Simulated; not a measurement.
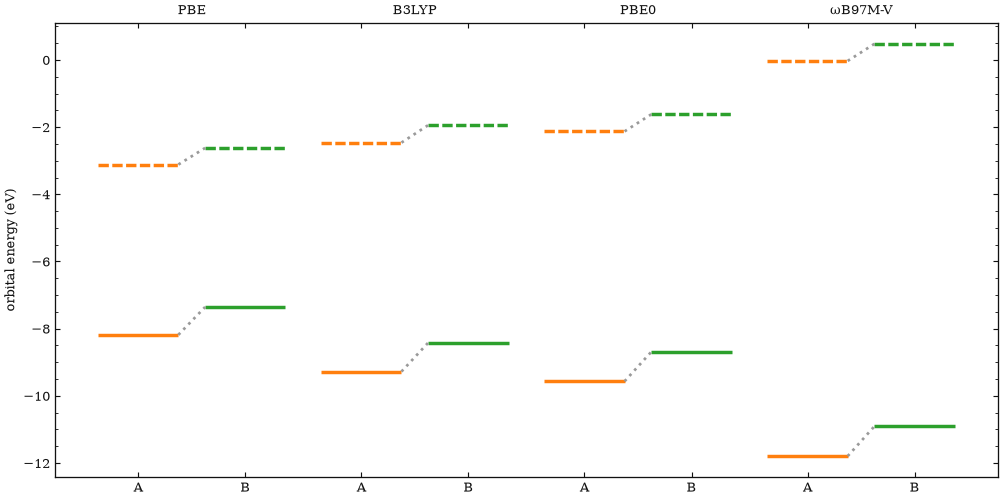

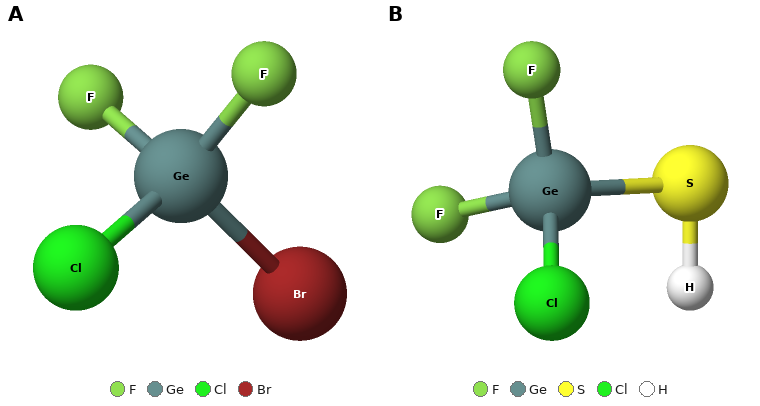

One change: A, GeBrClF₂ (SMILES [F][Ge]([F])([Cl])[Br]), becomes B, GeHSClF₂ (SMILES [F][Ge]([F])([SH])[Cl]). Br on Ge is replaced by SH. HOMO (solid) and LUMO (dashed) computed in def2-TZVPP at PBE0-D4/def2-TZVP geometries, both minima by their frequencies, gas phase. Empty levels above zero depend strongly on the basis.

What does the change do to HOMO and LUMO?

Answer. PBE: the HOMO rises by 0.83 eV, the LUMO rises by 0.49 eV, and the separation goes from 5.07 to 4.73 eV. B3LYP: the HOMO rises by 0.86 eV, the LUMO rises by 0.52 eV, and the separation goes from 6.82 to 6.48 eV. PBE0: the HOMO rises by 0.88 eV, the LUMO rises by 0.51 eV, and the separation goes from 7.44 to 7.07 eV. ωB97M-V: the HOMO rises by 0.89 eV, the LUMO rises by 0.51 eV, and the separation goes from 11.77 to 11.38 eV.

Do the functionals agree on the effect?

Answer. They agree on the direction for both levels; the HOMO shift lies between 0.83 and 0.89 eV and the LUMO shift between 0.49 and 0.52 eV, while the separations themselves differ by up to 6.7 eV between functionals.
